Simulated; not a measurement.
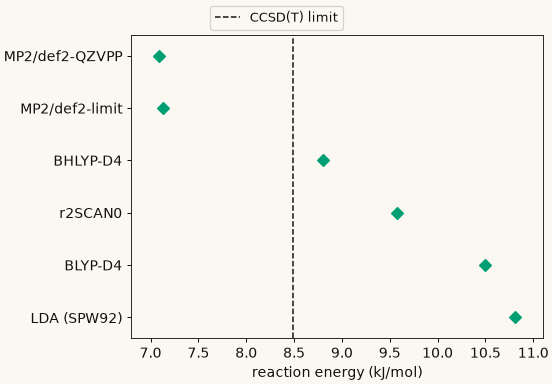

Electronic reaction energy of CH₆BFSSi (BSC(F)[SiH3]) + GaH₂SCl ([SH][GaH][Cl]) → GaBH₃SCl (B[S][GaH][Cl]) + CH₅FSSi (FC([SiH3])S) (SMILES in brackets) at several levels (functionals in def2-TZVPP unless a basis is named), isolated molecules at PBE0-D4 triple-zeta geometries, minima by their frequencies, no zero-point or thermal terms. The line is frozen-core CCSD(T) at the basis limit (MP2 extrapolated from triple and quadruple zeta, plus CCSD(T) less MP2 in a smaller set). No dispersion term is added to r2SCAN0. The distance of MP2/def2-QZVPP to the limit includes basis error.

### What do zero-point energy and temperature add?

Zero-point change 0.7 kJ/mol; at 298.15 K and 1 bar the CCSD(T) limit plus thermal terms gives an enthalpy of reaction of 9.2 and a free energy of 9.8 kJ/mol (harmonic PBE0-D4 modes, ideal gas).

### Which level comes closest to the line (CCSD(T) limit), and which misses most?

Closest BHLYP-D4 (8.8 kJ/mol), against 8.5 kJ/mol; farthest LDA (SPW92) (10.8 kJ/mol).

Known limits of this run: no scalar relativity up to krypton; outer-core shells are correlated without core-valence functions, which makes the correlated values less sure; one conformer of each flexible molecule.
